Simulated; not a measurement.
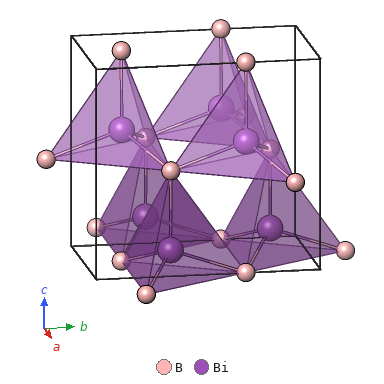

Structure drawing (polyhedral), viewed slightly off an axis. One conventional unit cell is framed, with atoms on its boundary repeated. Some atoms of the next cells are drawn as well.

BiB, space group Cmc2_1 (No. 36), a = 4.020 Å, b = 6.695 Å, c = 6.375 Å, α = 90.00°, β = 90.00°, γ = 90.00°. Its origin is a structure type filled with these elements by a generator (whether the compound takes this form wasn't checked). The cell was then strained or its atoms displaced on purpose. An electronic-structure calculation with the program was run on it.

This one geometry was computed with an electronic-structure code (DFT, plane waves, PAW) at three levels of theory: HSE06, r2SCAN and PBE. It was relaxed with r2SCAN and then strained.

Q: Which level gives the highest pressure at this volume, and what does that say about its equilibrium volume?

A: Highest: PBE (-1.5 GPa), which points to the largest equilibrium volume. Lowest, with the smallest volume: HSE06 (-4.5 GPa). Levels within 0.5 GPa of each other can't be told apart.

Q: How does the band gap change with the level of theory?

A: PBE: a gap of 0.06 eV, indirect; HSE06: a gap of 0.07 eV, direct; r2SCAN: a gap of 0.16 eV, indirect.

Q: Collect the results in a table.

A:
| level | cutoff (eV) | k-mesh of the run's cell | gap (eV) | pressure (GPa) |
| --- | --- | --- | --- | --- |
| HSE06 | 420 | 6×6×4 | 0.07 | -4.5 |
| r2SCAN | 500 | 8×8×4 | 0.16 | -2.8 |
| PBE | 420 | 8×8×4 | 0.06 | -1.5 |

Gaps are taken on the k-mesh, the band path or extra points of each run.

Wall times with 4 atoms in the input: PBE single point, 5 s; r2SCAN single point, 13 s; HSE06 single point, 2.2 min. They ran on 2 threads (processor not recorded). The times give a sense of scale, and aren't a controlled comparison. The program was a development build.
